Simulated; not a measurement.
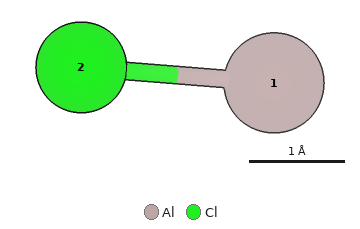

Figure 1. The structure (ball-and-stick view, seen at a tilt; atoms are numbered from 1 in the order of the input). Sticks mark near contacts. Bond lengths as drawn: Al–Cl 2.13 Å.

## Run report: AlCl, single-point calculation

System: AlCl.
Method: B3LYP/6-311+G**, RKS, dispersion D3(BJ).

Log:
```
Functional definition: B3LYP
  name "B3LYP"
  parameter a0 = 0.2
  parameter ax = 0.72
  parameter ac = 0.81
  exchange = (1 - a0 - ax)*slater_x + ax*b88_x + a0*exact_x
  correlation = (1 - ac)*vwn_rpa_c + ac*lyp_c
774 factors; their error is unknown
mean field evaluation 1: about -19121.5753 eV, gradient 1.7e1 eV
mean field evaluation 2: about -19120.6602 eV, gradient 2.6e1 eV
mean field evaluation 4: about -19122.4370 eV, gradient 5.8e-1 eV
mean field evaluation 8: about -19122.4559 eV, gradient 7.0e-3 eV
mean field -19122.45590334 eV, -702.7372927817 hartree, gradient 2.9e-5 eV, S^2 0.000000; 0 other end points of the search recorded, 0 dependent functions left out
reference -19122.45615999 eV, -702.7373022133 hartree; 15, 15 occupied and 84, 84 virtual orbitals, 774 factors
Total energy: -19122.53616408 eV, -702.7402423094 hartree
```

The run was set up as follows.

The input:
```yaml
crystal:
  periodic: [false, false, false]
  atoms:
    - {symbol: Al, position_ang: [-1.761930, 1.522470, -4.403460]}
    - {symbol: Cl, position_ang: [-0.366960, 1.949830, -2.851430]}
basis:
  gaussian:
    orbitals: 6-311+G_st__st_.json
    ghost_atoms: [{symbol: S, position_ang: [0.574700, -0.187900, 0.295500]}, {symbol: H, position_ang: [-0.574700, 0.187900, -0.295500]}]
hamiltonian:
  xc: {name: B3LYP}
  dispersion: d3bj
```

Run as:
```bash
dft run run.yaml --threads 1 --pin off --max-ram 2610MiB --events-out events.jsonl --progress --plain --runs-dir runs
```

Results in brief:

```csv
quantity,value
outcome,converged
total energy,−702.740242 hartree
SCF energy,−702.737302 hartree
dispersion energy,−0.002940 hartree
basis functions,99
SCF solution under orbital rotations,stable
hardware,"1 thread of Intel Xeon @ 2.70GHz, 189 GiB of memory available, shared host"
wall time,2.6 s
peak memory,0.16 GiB
```
